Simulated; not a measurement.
**BF₄H₂S−: geometry optimisation**

Aim: relax BF₄H₂S− at this level.

Method: RKS B3LYP-D4/def2-SVPD; program: unnamed code.

2 further runs of the same task are left out: 2 set aside as unsound or not needed.

**1. The starting structure**

8 atoms, charge -1, spin multiplicity 1.

Atoms are counted from 1 here; the program's logs count them from 0.

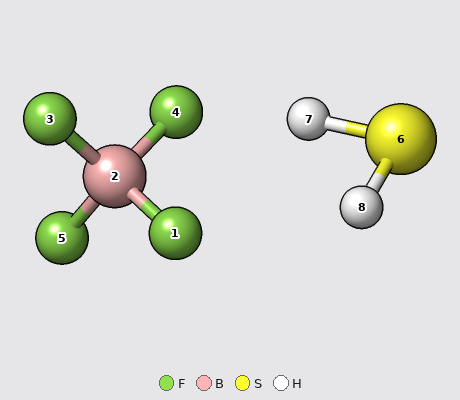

The starting geometry (fluorine green, boron pink, sulfur yellow, hydrogen white); atoms are numbered from 1 in the order of the file.

As a file:

```
F    -0.9645    0.6825   -0.4119
B    -0.0330    0.0185   -1.2588
F     0.6892    0.9641   -2.0216
F     0.8956   -0.7191   -0.4288
F    -0.7081   -0.8908   -2.1046
S     0.2391   -0.1604    2.6770
H     0.6483   -0.4872    1.3985
H    -0.7666    0.5925    2.1503
```

**2. Relaxation**

input.yaml reads:

```yaml
crystal:
  periodic: [false, false, false]
  atoms:
    - { symbol: F, position_ang: [-0.96449, 0.682453, -0.411862] }
    - { symbol: B, position_ang: [-0.033031, 0.018498, -1.258837] }
    - { symbol: F, position_ang: [0.689165, 0.964129, -2.021622] }
    - { symbol: F, position_ang: [0.895576, -0.719126, -0.428764] }
    - { symbol: F, position_ang: [-0.708065, -0.890807, -2.104593] }
    - { symbol: S, position_ang: [0.239081, -0.160404, 2.677029] }
    - { symbol: H, position_ang: [0.648327, -0.487202, 1.398535] }
    - { symbol: H, position_ang: [-0.766563, 0.592459, 2.150314] }
total_charge: -1
basis:
  gaussian: { orbitals: def2-SVPD }
hamiltonian:
  xc: { name: B3LYP }
  dispersion: d4
output:
  forces: true
relax:
  f_tol: 0.003
  max_steps: 120
```

The run is started by

```bash
$ dft run input.yaml --threads 1 --pin off --max-ram 2560MiB --backend cpu --events-out ev --progress --plain --runs-dir out
```

The log of the run:

```text
Warning: RAYON_NUM_THREADS=1 ignored (pool sized by the plan → 1); use --threads N
The last accepted step is kept in <dir> (removed where the run ends without a failure and the disk answers)
Engine: dft, aarch64-unknown-linux-gnu
Functional definition: B3LYP
  parameter a0 = 0.2
  parameter ax = 0.72
  parameter ac = 0.81
  exchange = (1 - a0 - ax)*slater_x + ax*b88_x + a0*exact_x
  correlation = (1 - ac)*vwn_rpa_c + ac*lyp_c
1302 factors; their error is unknown
mean field evaluation 1: about -22408.7087 eV, gradient 2.6e1 eV
mean field evaluation 2: about -22407.9279 eV, gradient 3.6e1 eV
mean field evaluation 4: about -22409.8942 eV, gradient 7.0e-1 eV
mean field evaluation 8: about -22410.0102 eV, gradient 2.5e-2 eV
mean field -22410.01023385 eV, -823.5526860436 hartree, gradient 4.9e-5 eV, S^2 0.000000; 0 other end points of the search recorded, 0 dependent functions left out
the calculation of the forces begins
reference -22410.01051410 eV, -823.5526963425 hartree; 30, 30 occupied and 125, 125 virtual orbitals, 1302 factors
relax step   1: F+E_penalty+E_count = -22410.22092787 eV  Δ(F+E_penalty+E_count) = +0.000e0 eV  max|allowed force component| = 4.484e-1 eV/Å  Δτ_max = 0.0000 Å  (26 SCF iters, accepted)
these checks for a lower state are left out or cut short: starts, cluster_reference, orbital_swaps, neighbouring_geometries, increment
1302 factors; their error is unknown
mean field evaluation 16: about -22409.9047 eV, gradient 2.2e0 eV
mean field -22410.02324687 eV, -823.5531642631 hartree, gradient 1.8e-5 eV, S^2 0.000000; 0 other end points of the search recorded, 0 dependent functions left out
the calculation of the forces begins
reference -22410.02352744 eV, -823.5531745741 hartree; 30, 30 occupied and 125, 125 virtual orbitals, 1302 factors
relax step   2: F+E_penalty+E_count = -22410.23295761 eV  Δ(F+E_penalty+E_count) = -1.203e-2 eV  max|allowed force component| = 1.873e-1 eV/Å  Δτ_max = 0.0212 Å  (30 SCF iters, accepted)
these checks for a lower state are left out or cut short: starts, cluster_reference, orbital_swaps, neighbouring_geometries, increment
1302 factors; their error is unknown
mean field -22410.02736144 eV, -823.5533154706 hartree, gradient 1.9e-5 eV, S^2 0.000000; 0 other end points of the search recorded, 0 dependent functions left out
the calculation of the forces begins
reference -22410.02764214 eV, -823.5533257863 hartree; 30, 30 occupied and 125, 125 virtual orbitals, 1302 factors
relax step   3: F+E_penalty+E_count = -22410.23632250 eV  Δ(F+E_penalty+E_count) = -3.365e-3 eV  max|allowed force component| = 4.164e-2 eV/Å  Δτ_max = 0.0188 Å  (29 SCF iters, accepted)
these checks for a lower state are left out or cut short: starts, cluster_reference, orbital_swaps, neighbouring_geometries, increment
1302 factors; their error is unknown
mean field evaluation 32: about -22410.0274 eV, gradient 1.2e-1 eV
mean field -22410.02745430 eV, -823.5533188834 hartree, gradient 1.9e-5 eV, S^2 0.000000; 0 other end points of the search recorded, 0 dependent functions left out
the calculation of the forces begins
reference -22410.02773489 eV, -823.5533291950 hartree; 30, 30 occupied and 125, 125 virtual orbitals, 1302 factors
relax step   4: F+E_penalty+E_count = -22410.23665046 eV  Δ(F+E_penalty+E_count) = -3.280e-4 eV  max|allowed force component| = 2.515e-2 eV/Å  Δτ_max = 0.0105 Å  (30 SCF iters, accepted)
these checks for a lower state are left out or cut short: starts, cluster_reference, orbital_swaps, neighbouring_geometries, increment
1302 factors; their error is unknown
mean field -22410.02720445 eV, -823.5533097015 hartree, gradient 1.8e-5 eV, S^2 0.000000; 0 other end points of the search recorded, 0 dependent functions left out
the calculation of the forces begins
reference -22410.02748458 eV, -823.5533199963 hartree; 30, 30 occupied and 125, 125 virtual orbitals, 1302 factors
relax step   5: F+E_penalty+E_count = -22410.23714989 eV  Δ(F+E_penalty+E_count) = -4.994e-4 eV  max|allowed force component| = 2.440e-2 eV/Å  Δτ_max = 0.0427 Å  (29 SCF iters, accepted)
these checks for a lower state are left out or cut short: starts, cluster_reference, orbital_swaps, neighbouring_geometries, increment
1302 factors; their error is unknown
mean field -22410.02676680 eV, -823.5532936182 hartree, gradient 1.7e-5 eV, S^2 0.000000; 0 other end points of the search recorded, 0 dependent functions left out
the calculation of the forces begins
reference -22410.02704644 eV, -823.5533038946 hartree; 30, 30 occupied and 125, 125 virtual orbitals, 1302 factors
relax step   6: F+E_penalty+E_count = -22410.23742872 eV  Δ(F+E_penalty+E_count) = -2.788e-4 eV  max|allowed force component| = 4.611e-2 eV/Å  Δτ_max = 0.0498 Å  (29 SCF iters, accepted)
these checks for a lower state are left out or cut short: starts, cluster_reference, orbital_swaps, neighbouring_geometries, increment
1302 factors; their error is unknown
mean field -22410.02683583 eV, -823.5532961550 hartree, gradient 1.6e-5 eV, S^2 0.000000; 0 other end points of the search recorded, 0 dependent functions left out
the calculation of the forces begins
reference -22410.02711521 eV, -823.5533064221 hartree; 30, 30 occupied and 125, 125 virtual orbitals, 1302 factors
relax step   7: F+E_penalty+E_count = -22410.23757928 eV  Δ(F+E_penalty+E_count) = -1.506e-4 eV  max|allowed force component| = 7.971e-2 eV/Å  Δτ_max = 0.0327 Å  (29 SCF iters, accepted)
these checks for a lower state are left out or cut short: starts, cluster_reference, orbital_swaps, neighbouring_geometries, increment
1302 factors; their error is unknown
mean field evaluation 64: about -22410.0269 eV, gradient 1.6e-5 eV
mean field -22410.02687333 eV, -823.5532975332 hartree, gradient 1.6e-5 eV, S^2 0.000000; 0 other end points of the search recorded, 0 dependent functions left out
the calculation of the forces begins
reference -22410.02715248 eV, -823.5533077916 hartree; 30, 30 occupied and 125, 125 virtual orbitals, 1302 factors
relax step   8: F+E_penalty+E_count = -22410.23780729 eV  Δ(F+E_penalty+E_count) = -2.280e-4 eV  max|allowed force component| = 7.349e-2 eV/Å  Δτ_max = 0.0224 Å  (30 SCF iters, accepted)
these checks for a lower state are left out or cut short: starts, cluster_reference, orbital_swaps, neighbouring_geometries, increment
1302 factors; their error is unknown
mean field -22410.02689344 eV, -823.5532982723 hartree, gradient 1.6e-5 eV, S^2 0.000000; 0 other end points of the search recorded, 0 dependent functions left out
the calculation of the forces begins
reference -22410.02717247 eV, -823.5533085265 hartree; 30, 30 occupied and 125, 125 virtual orbitals, 1302 factors
relax step   9: F+E_penalty+E_count = -22410.23798103 eV  Δ(F+E_penalty+E_count) = -1.737e-4 eV  max|allowed force component| = 2.514e-3 eV/Å  Δτ_max = 0.0144 Å  (30 SCF iters, accepted)
these checks for a lower state are left out or cut short: starts, cluster_reference, orbital_swaps, neighbouring_geometries, increment
1302 factors; their error is unknown
mean field -22410.02657089 eV, -823.5532864185 hartree, gradient 1.6e-5 eV, S^2 0.000000; 0 other end points of the search recorded, 0 dependent functions left out
the calculation of the forces begins
reference -22410.02684970 eV, -823.5532966648 hartree; 30, 30 occupied and 125, 125 virtual orbitals, 1302 factors
relax step  10: F+E_penalty+E_count = -22410.23801872 eV  Δ(F+E_penalty+E_count) = -3.769e-5 eV  max|allowed force component| = 2.671e-3 eV/Å  Δτ_max = 0.0211 Å  (30 SCF iters, accepted)
these checks for a lower state are left out or cut short: starts, cluster_reference, orbital_swaps, neighbouring_geometries, increment
1302 factors; their error is unknown
mean field -22410.02658552 eV, -823.5532869564 hartree, gradient 1.5e-5 eV, S^2 0.000000; 0 other end points of the search recorded, 0 dependent functions left out
the calculation of the forces begins
reference -22410.02686418 eV, -823.5532971968 hartree; 30, 30 occupied and 125, 125 virtual orbitals, 1302 factors
relax step  11: F+E_penalty+E_count = -22410.23803387 eV  Δ(F+E_penalty+E_count) = -1.515e-5 eV  max|allowed force component| = 2.405e-2 eV/Å  Δτ_max = 0.0323 Å  (30 SCF iters, accepted)
these checks for a lower state are left out or cut short: starts, cluster_reference, orbital_swaps, neighbouring_geometries, increment
1302 factors; their error is unknown
mean field -22410.02653826 eV, -823.5532852197 hartree, gradient 1.5e-5 eV, S^2 0.000000; 0 other end points of the search recorded, 0 dependent functions left out
the calculation of the forces begins
reference -22410.02681692 eV, -823.5532954602 hartree; 30, 30 occupied and 125, 125 virtual orbitals, 1302 factors
relax step  12: F+E_penalty+E_count = -22410.23804900 eV  Δ(F+E_penalty+E_count) = -1.512e-5 eV  max|allowed force component| = 4.555e-3 eV/Å  Δτ_max = 0.0057 Å  (31 SCF iters, accepted)
these checks for a lower state are left out or cut short: starts, cluster_reference, orbital_swaps, neighbouring_geometries, increment
1302 factors; their error is unknown
mean field evaluation 96: about -22410.0265 eV, gradient 1.0e-4 eV
mean field -22410.02653178 eV, -823.5532849812 hartree, gradient 2.5e-5 eV, S^2 0.000000; 0 other end points of the search recorded, 0 dependent functions left out
the calculation of the forces begins
reference -22410.02681043 eV, -823.5532952214 hartree; 30, 30 occupied and 125, 125 virtual orbitals, 1302 factors
relax step  13: F+E_penalty+E_count = -22410.23805112 eV  Δ(F+E_penalty+E_count) = -2.121e-6 eV  max|allowed force component| = 1.800e-3 eV/Å  Δτ_max = 0.0021 Å  (22 SCF iters, accepted)
1302 factors; their error is unknown
mean field -22410.02653178 eV, -823.5532849812 hartree, gradient 2.5e-5 eV, S^2 0.000000; 1 other end points of the search recorded, 0 dependent functions left out
the calculation of the forces begins
reference -22410.02681043 eV, -823.5532952214 hartree; 30, 30 occupied and 125, 125 virtual orbitals, 1302 factors
Total energy: -22410.23832977 eV, -823.5610684139 hartree
Atom 0 at    -0.929943     0.692682    -0.371142 Å, force     0.000257    -0.000073     0.000373 eV/Å
Atom 1 at    -0.035010     0.028712    -1.247767 Å, force     0.001692    -0.001442     0.001800 eV/Å
Atom 2 at     0.643719     0.973488    -2.035304 Å, force    -0.000499    -0.000261    -0.001272 eV/Å
Atom 3 at     0.913359    -0.699720    -0.468238 Å, force    -0.001355     0.001360    -0.000351 eV/Å
Atom 4 at    -0.747868    -0.867032    -2.061997 Å, force     0.000005     0.000596    -0.000913 eV/Å
Atom 5 at     0.163565    -0.125709     2.687316 Å, force    -0.000310     0.000047     0.000141 eV/Å
Atom 6 at     0.740766    -0.564384     1.536016 Å, force    -0.000169     0.000072     0.000061 eV/Å
Atom 7 at    -0.748588     0.561963     1.961316 Å, force     0.000378    -0.000299     0.000161 eV/Å
Dipole moment:     0.003923    -0.004548     0.557444 e Å
```

Wall time 1.9 min (1 thread of Arm Neoverse V2, shared host); peak memory 0.38 GiB.

Step by step:

```csv
step,energy from step 1 (eV),largest force component (eV/Å)
1,0.0000,0.4484
2,-0.0120,0.1873
3,-0.0154,0.0416
4,-0.0157,0.0251
5,-0.0162,0.0244
6,-0.0165,0.0461
7,-0.0167,0.0797
8,-0.0169,0.0735
9,-0.0171,0.0025
10,-0.0171,0.0027
11,-0.0171,0.0241
12,-0.0171,0.0046
13,-0.0171,0.0018
```

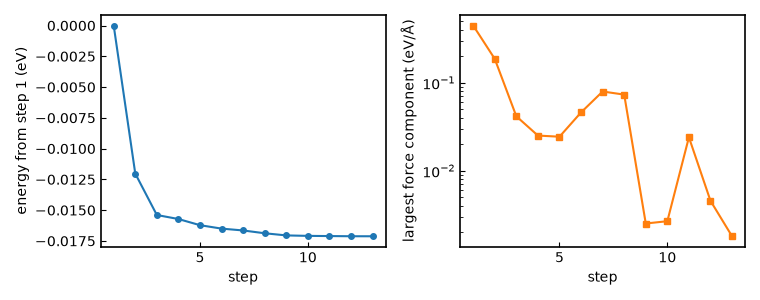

Energy and force, step by step.

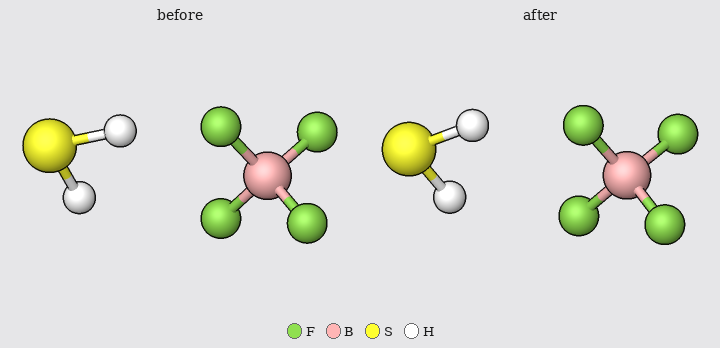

The geometry before (left) and after (right).

Close pairs (by a distance rule), those that changed most:

```csv
bond,before (Å),after (Å),change (Å)
S6–H7,1.382,1.361,-0.021
B2–F4,1.448,1.427,-0.020
S6–H8,1.362,1.354,-0.009
B2–F5,1.413,1.405,-0.009
B2–F3,1.413,1.405,-0.009
F1–B2,1.423,1.418,-0.005
```

**3. Results**

| quantity | value |
| --- | --- |
| energy gained | 0.0171 eV |
| root mean square move | 0.106 Å |

**Reading.** Bond lengths: F1–B2 1.418 Å, B2–F3 1.405 Å, B2–F4 1.427 Å, B2–F5 1.405 Å, S6–H7 1.361 Å, S6–H8 1.354 Å. Angles: F1–B2–F3 109.7°, F1–B2–F4 108.7°, F1–B2–F5 109.7°, F3–B2–F4 109.2°, F3–B2–F5 110.4°, F4–B2–F5 109.2°, H7–S6–H8 89.8°. No frequencies were computed here.
